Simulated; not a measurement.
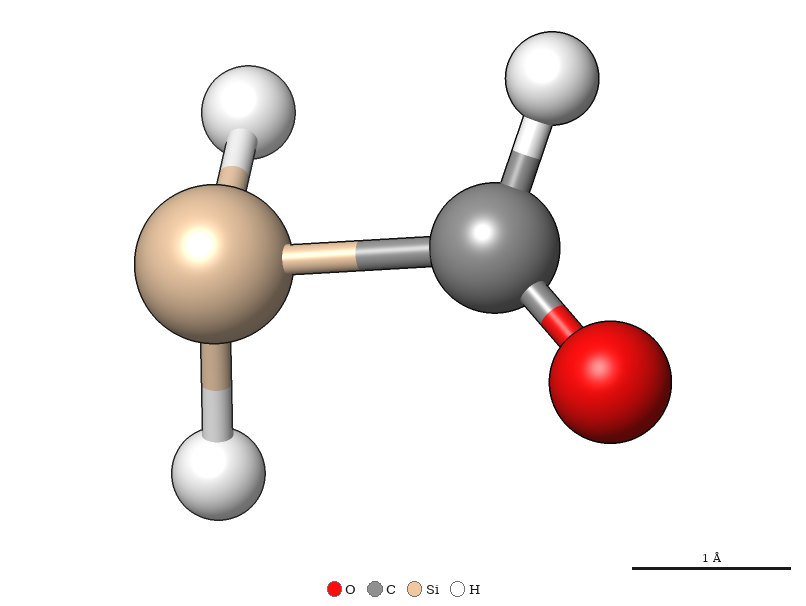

The species has charge −1 and is a spin singlet. Computed geometry: PBE0-D4/def2-TZVPD optimisation. No frequency run is at hand to confirm it as a minimum.

### Give the formula.

CH₃OSi⁻, 6 atoms: 1 carbon, 3 hydrogen, 1 oxygen and 1 silicon.

### How many atoms are distinct by symmetry?

6: 1 O, 1 C, 1 Si, 1 H, 1 H, 1 H.

### Which point group does it belong to?

C1.

The PBE0-D4/def2-TZVPD run behind this (6 atoms in its input) needed 20 s (wall time) on 2 threads of Arm Neoverse V2. The host was shared, so the time is rough. The program was a development build.
